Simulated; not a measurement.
# Mg₆Zn₁₀Si₁₆P₃₂: single-point calculation (part 1 of 2)

The run: single-point calculation of Mg₆Zn₁₀Si₁₆P₃₂ (P1, 64 atoms in the cell). Method and program: DFT, HSE06, PAW, plane waves (unnamed code).

The structure was built on a prototype by a generator; it need not be a known phase.

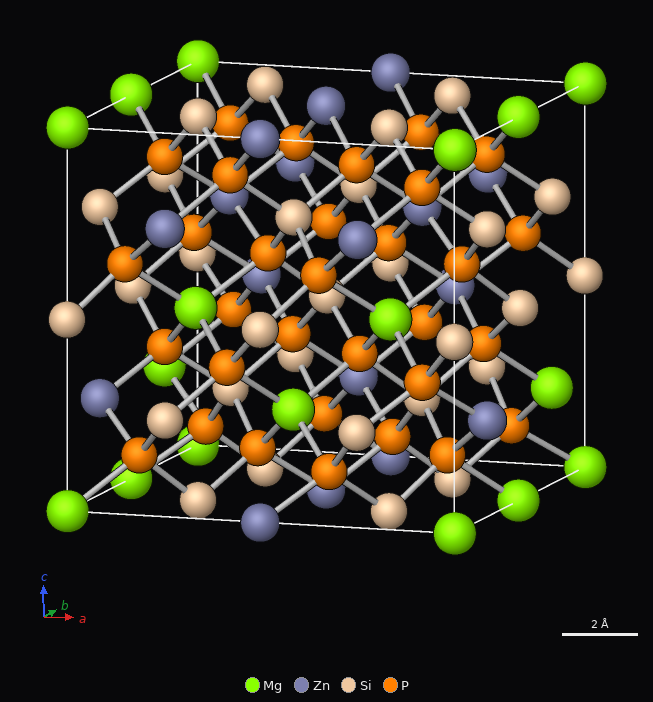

The input geometry (ball-and-stick view of the cell of the calculation, seen slightly off an axis).

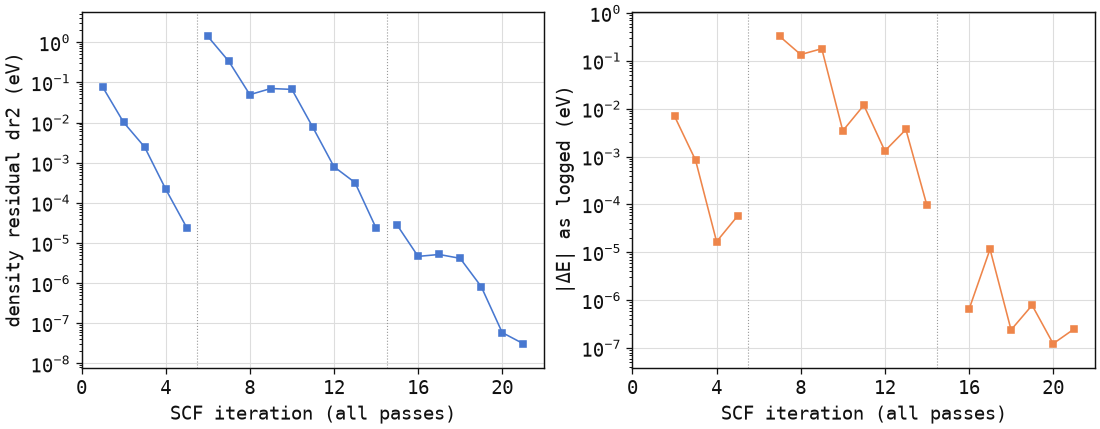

Convergence of the self-consistent field: density residual dr2 and size of the energy change against the SCF iteration. The run starts with a semilocal functional; after that each stretch between dotted lines is one SCF of the hybrid functional between two exact rebuilds of the exchange operator by the outer loop. Early passes are stopped at a loose threshold. The passes take 5, 9 and 7 iterations.

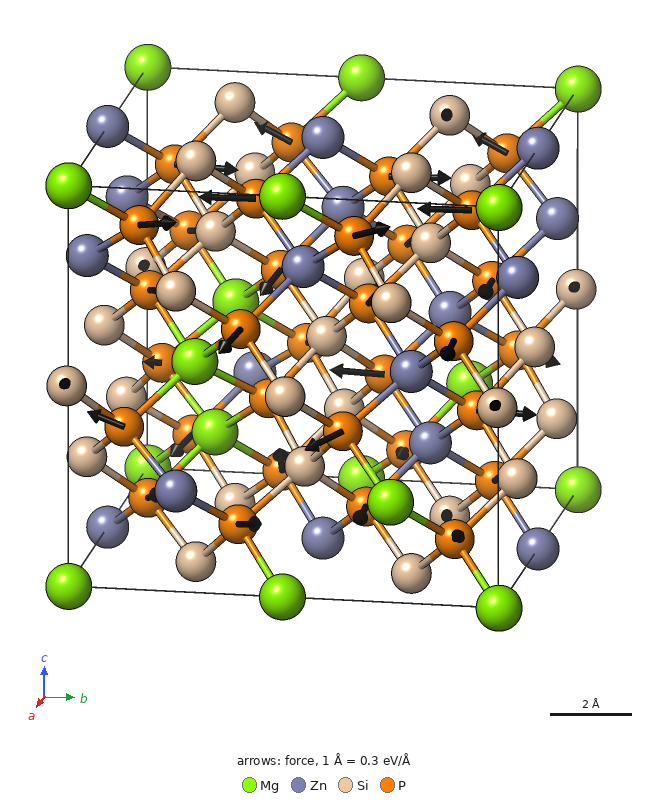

Forces on the atoms as black arrows (ball-and-stick view of the cell of the calculation, seen slightly off an axis); the smallest are left out. The largest act on P61 (0.50 eV/Å); P60 (0.49 eV/Å); P62 (0.48 eV/Å); P52 (0.47 eV/Å), among others. Atoms are counted from 1 in the order of the input and aren't labelled in the picture. 

The input that produced these results follows, with the program's output.

**Input file**
```yaml
crystal:
  lattice:
    - [10.933718, -0.000059, -0.000014]
    - [-0.000059, 10.936693, -0.000014]
    - [-0.000013, -0.000013, 10.417738]
  atoms:
    - { symbol: Mg, position: [0.000837, 0.001771, 0.999423] }
    - { symbol: Mg, position: [0.997939, 0.497850, 0.999238] }
    - { symbol: Mg, position: [0.999396, 0.749242, 0.249768] }
    - { symbol: Mg, position: [0.499741, 0.249529, 0.250342] }
    - { symbol: Mg, position: [0.247173, 0.251358, 0.500502] }
    - { symbol: Mg, position: [0.751008, 0.248849, 0.500367] }
    - { symbol: Zn, position: [0.498802, 0.000024, 0.998910] }
    - { symbol: Zn, position: [0.500162, 0.500483, 0.999053] }
    - { symbol: Zn, position: [0.000351, 0.250430, 0.250860] }
    - { symbol: Zn, position: [0.500336, 0.750011, 0.250524] }
    - { symbol: Zn, position: [0.252241, 0.999892, 0.750358] }
    - { symbol: Zn, position: [0.250252, 0.501345, 0.751050] }
    - { symbol: Zn, position: [0.750092, 0.998732, 0.750821] }
    - { symbol: Zn, position: [0.748930, 0.500147, 0.750361] }
    - { symbol: Zn, position: [0.249600, 0.749783, 0.502066] }
    - { symbol: Zn, position: [0.749255, 0.751452, 0.502258] }
    - { symbol: Si, position: [0.000829, 0.996912, 0.499511] }
    - { symbol: Si, position: [0.999939, 0.504341, 0.500228] }
    - { symbol: Si, position: [0.500446, 0.992492, 0.503069] }
    - { symbol: Si, position: [0.500119, 0.508568, 0.503359] }
    - { symbol: Si, position: [0.253361, 0.998252, 0.251053] }
    - { symbol: Si, position: [0.252535, 0.504514, 0.248544] }
    - { symbol: Si, position: [0.748348, 0.997526, 0.248124] }
    - { symbol: Si, position: [0.746743, 0.503103, 0.251314] }
    - { symbol: Si, position: [0.253911, 0.250662, 0.999825] }
    - { symbol: Si, position: [0.258467, 0.750604, 0.996387] }
    - { symbol: Si, position: [0.746857, 0.250536, 0.999730] }
    - { symbol: Si, position: [0.742142, 0.750425, 0.996068] }
    - { symbol: Si, position: [0.000355, 0.250368, 0.749479] }
    - { symbol: Si, position: [0.000307, 0.751086, 0.747886] }
    - { symbol: Si, position: [0.500493, 0.250660, 0.751399] }
    - { symbol: Si, position: [0.500287, 0.750490, 0.749583] }
    - { symbol: P, position: [0.142137, 0.131179, 0.131883] }
    - { symbol: P, position: [0.146180, 0.628580, 0.121071] }
    - { symbol: P, position: [0.636354, 0.119266, 0.119372] }
    - { symbol: P, position: [0.630436, 0.624354, 0.123178] }
    - { symbol: P, position: [0.109484, 0.118159, 0.630392] }
    - { symbol: P, position: [0.116957, 0.625702, 0.625104] }
    - { symbol: P, position: [0.610154, 0.118072, 0.629828] }
    - { symbol: P, position: [0.618557, 0.628428, 0.626875] }
    - { symbol: P, position: [0.363798, 0.380873, 0.120536] }
    - { symbol: P, position: [0.369508, 0.875511, 0.123849] }
    - { symbol: P, position: [0.857658, 0.369367, 0.132446] }
    - { symbol: P, position: [0.853832, 0.871759, 0.121369] }
    - { symbol: P, position: [0.377491, 0.104036, 0.378746] }
    - { symbol: P, position: [0.373787, 0.620154, 0.376613] }
    - { symbol: P, position: [0.880548, 0.108468, 0.368189] }
    - { symbol: P, position: [0.868269, 0.614288, 0.380885] }
    - { symbol: P, position: [0.119368, 0.393180, 0.367897] }
    - { symbol: P, position: [0.130884, 0.886068, 0.379540] }
    - { symbol: P, position: [0.621853, 0.396890, 0.378363] }
    - { symbol: P, position: [0.626111, 0.881003, 0.375971] }
    - { symbol: P, position: [0.130843, 0.359387, 0.869862] }
    - { symbol: P, position: [0.131792, 0.860678, 0.870264] }
    - { symbol: P, position: [0.623691, 0.367538, 0.875551] }
    - { symbol: P, position: [0.620939, 0.868840, 0.873289] }
    - { symbol: P, position: [0.389929, 0.381954, 0.629589] }
    - { symbol: P, position: [0.381629, 0.871603, 0.626218] }
    - { symbol: P, position: [0.890895, 0.381334, 0.629908] }
    - { symbol: P, position: [0.882909, 0.874658, 0.624258] }
    - { symbol: P, position: [0.376120, 0.133286, 0.875292] }
    - { symbol: P, position: [0.378745, 0.631707, 0.872970] }
    - { symbol: P, position: [0.868906, 0.141325, 0.869854] }
    - { symbol: P, position: [0.868520, 0.640628, 0.869825] }
kpoints:
  mp_grid: { grid: [1, 1, 1] }
hamiltonian:
  xc: hse06
scf:
  occupations: { method: fermi_dirac, width: 0.01 }
output:
  forces: true
  eigenvalues: true
  populations: true
  eigenstates: { kpoints: [[0, 0, 0]], e_range: [-6.0, 6.0], localisation: true }
```

Command:
```bash
dft run in.yaml --threads 8 --pin off --max-ram 15200MiB --runs-dir r --events-out ev --progress --plain
```

**Log**
```
Pseudopotentials: kind: paw
Functional definition: HSE06
  parameter a = 0.25
  parameter omega = 0.11/bohr
  exchange = pbe_x - a*pbe_x_sr(omega) + a*exact_x_sr(omega)
  correlation = pbe_c
Crystal: 64 atoms, lattice volume = 1245.740 Å³
Basis set: ecut = 420 eV, 24375 PW (Γ), exchange–correlation on 150×150×144 points (8 copies of the dense FFT grid, shifted against one another)
Bands: 266, of which v1, the nominal top of the filled ones, is band 202 counted from 1 (201 counted from 0)
Symmetry: 1 space group operations
Space group: P1 (ITA 1), of the structure as read, at distance tolerance 1.1e-4 Å
k-points: 1
Non-local potential: Mg, projectors of the file, l = 0: 3, l = 1: 2, l = 2: 1
Non-local potential: Zn, projectors of the file, l = 0: 2, l = 1: 2, l = 2: 3, l = 3: 1
Non-local potential: Si, projectors of the file, l = 0: 2, l = 1: 2, l = 2: 2
Non-local potential: P, projectors of the file, l = 0: 2, l = 1: 2, l = 2: 2
PAW form: soft (Blöchl's): semilocal exchange-correlation on the pseudo side does not see the compensation charge
PAW frozen core: Mg, regenerated for the run's functional, and the local potential with it (the file was generated under x = pbe(κ = 0.804, μ = 0.2195149727645171), c = pbe(β = 0.06672455060314922))
PAW frozen core: Zn, regenerated for the run's functional, and the local potential with it (the file was generated under x = pbe(κ = 0.804, μ = 0.2195149727645171), c = pbe(β = 0.06672455060314922))
PAW frozen core: Si, regenerated for the run's functional, and the local potential with it (the file was generated under x = pbe(κ = 0.804, μ = 0.2195149727645171), c = pbe(β = 0.06672455060314922))
PAW frozen core: P, regenerated for the run's functional, and the local potential with it (the file was generated under x = pbe(κ = 0.804, μ = 0.2195149727645171), c = pbe(β = 0.06672455060314922))
PAW one-centre angular grid: Mg, 110 points (default); XC on 96 Gauss nodes
PAW one-centre angular grid: Zn, 590 points (default); XC on 64 Gauss nodes
PAW one-centre angular grid: Si, 110 points (default); XC on 64 Gauss nodes
PAW one-centre angular grid: P, 110 points (default); XC on 64 Gauss nodes
Initial density: superposition of atomic densities (neutral atoms: chi_scale 0, normalization atom), corrected by the library's trained network
Initial wavefunctions: pseudopotential atomic-orbital guess
Functional: x = pbe(κ = 0.804, μ = 0.2195149727645171), c = pbe(β = 0.06672455060314922), warm-up for x = pbe(κ = 0.804, μ = 0.2195149727645171) + 0.25 (exact − pbe) at short range (hse, ω = 0.20786987370883472 Å⁻¹), c = pbe(β = 0.06672455060314922); HSE06 as pw.x's `hse` composes it (authors' and Libxc's form: `xc: wpbeh`)
SCF iter   1: F=—  HF=-79107.146232 eV  |F-HF|=—  |Δ(HF+E_count)|=         —  Δρ=2.12e-3  dr2=7.73e-2  ethr=1.77e-3  ⟨swp⟩=20.0  Hψ=1463  notcnv=2
preconditioner: auto → none  [insulator: Δε(μ)=1.299 eV  Ē_g=9.142 eV  σ=0.010 eV  W_gap=1.00  n_scr=250 (ndim 8)  ℏωp=19.9 eV  f_vac=0.000  D(μ)=0.00/eV (n_scr^D=0)]
SCF iter   2: F=—  HF=-79107.139267 eV  |F-HF|=—  |Δ(HF+E_count)|=   6.97e-3  Δρ=8.79e-4  dr2=1.01e-2  ethr=1.91e-5  ⟨swp⟩=13.0  Hψ=1001  notcnv=0  defer=6
SCF iter   3: F=—  HF=-79107.138427 eV  |F-HF|=—  |Δ(HF+E_count)|=   8.39e-4  Δρ=4.28e-4  dr2=2.45e-3  ethr=2.51e-6  ⟨swp⟩=7.0  Hψ=795  notcnv=0  defer=5
iter 4 solved again at ethr=5.35e-8 eV; its pass at ethr=6.06e-7 eV (dr2=2.16e-4 eV) is discarded
SCF iter   4: F=—  HF=-79107.138444 eV  |F-HF|=—  |Δ(HF+E_count)|=   1.67e-5  Δρ=1.29e-4  dr2=2.20e-4  ethr=5.35e-8  ⟨swp⟩=4.0  Hψ=1121  notcnv=0  defer=5
SCF iter   5: F=-79107.138495 eV  HF=-79107.138501 eV  |F-HF|=5.85e-6  |Δ(HF+E_count)|=   5.74e-5  Δρ=4.00e-5  dr2=2.42e-5  ethr=5.35e-8  ⟨swp⟩=4.0  Hψ=560  notcnv=0  defer=5
SCF 1 stopped early in 5 iterations: F = -79107.138495 eV  dr2 = 2.42e-5
  greatest PAW one-centre occupation: 1.000 electrons in one spin orbital (limit 2), on the Mg atom at site 2 (counted from 0), in its partial waves of l = 0
Initial density: handed on by an earlier stage of this run
Initial wavefunctions: those handed on with the density
Functional: x = pbe(κ = 0.804, μ = 0.2195149727645171) + 0.25 (exact − pbe) at short range (hse, ω = 0.20786987370883472 Å⁻¹), c = pbe(β = 0.06672455060314922); HSE06 as pw.x's `hse` composes it (authors' and Libxc's form: `xc: wpbeh`)
Exchange kernel: α = 0.2500, screened, ω = 0.2079 Å⁻¹, Wigner–Seitz truncation, v(0) = 938.7396 eV·Å³, q-mesh 1×1×1, nearest image of the exchange supercell L = 10.42 Å, pair-density grid 50×50×45, without the augmentation charges, whose exchange is taken in its separable form (sized by the pseudopotential files, 75×75×72 at the most), smooth part of the exchange summed in real space on grids 52×4
Frozen-core exchange: fock
```

A run of the HSE06 single point behind this (64 atoms in its input) took 67 s of wall time on 8 threads of AMD EPYC 9R45. The host was shared with other jobs. The unnamed code was a development build.
